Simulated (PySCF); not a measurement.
# H4Nd (Nd(H)4): the cost of one run

Method: PBE0, Nd lcecp-2-SVP with ECP48, H def2-SVP; scalar-relativistic core potentials, no spin–orbit coupling; program: PySCF 2.14.0.

1 further run of the same task is left out (for a known fault of the program).

## (1) Starting geometry

5 atoms, charge 0, spin multiplicity 1.

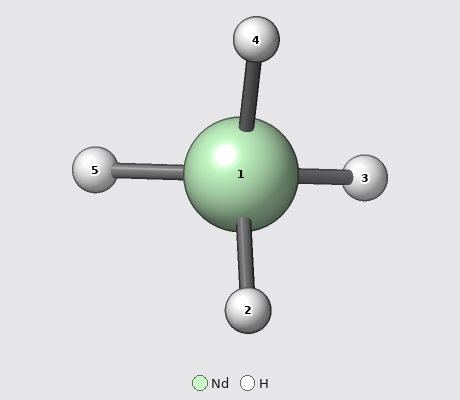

The starting geometry (neodymium light green, hydrogen white); atoms are numbered from 1 in the order of the file.

Geometry (Å):

```mol
H4Nd
  3D, bonds by distance, orders not assigned

  5  4  0  0  0  0  0  0  0  0999 V2000
    0.0000    0.0000    0.0000 Nd  0  0
    1.2254    1.2254    1.2254 H   0  0
   -1.2254   -1.2254    1.2254 H   0  0
    1.2254   -1.2254   -1.2254 H   0  0
   -1.2254    1.2254   -1.2254 H   0  0
  1  2  8  0
  1  3  8  0
  1  4  8  0
  1  5  8  0
M  END
```

Formal oxidation states: Nd +4. Each metal's 2 4f electrons lie in its core potential, so multiplicities, spins and levels count the valence alone.

## (2) SCF at the start, singlet

Contents of run.py (the lines that set the calculation):

```python
mol = gto.M(atom='''
Nd     0.00000     0.00000     0.00000
H      1.22540     1.22540     1.22540
H     -1.22540    -1.22540     1.22540
H      1.22540    -1.22540    -1.22540
H     -1.22540     1.22540    -1.22540''',
    basis={'Nd': 'lcecp-2-SVP', 'H': 'def2-SVP'},
    ecp={'Nd': 'lcecp-2-SVP'},
    charge=0, spin=0)
mf = dft.RKS(mol, xc='PBE0')
mf.grids.atom_grid = (50, 194)  # f atoms: unpruned, at least (60, 302)
mf = mf.density_fit()  # fitting sets: Nd AutoAux, H def2-universal-JKFIT
mf.conv_tol = 1e-08; mf.max_cycle = 55
mf.kernel(dm0)  # dm0: free metal ions and neutral atoms
```

Run with:

```
> OMP_NUM_THREADS=2 python run.py
```

What time and memory should one allow on 2 threads of AMD EPYC 9R45 (Zen 5), shared host?

About 1 s, with a peak of 0.34 GiB.
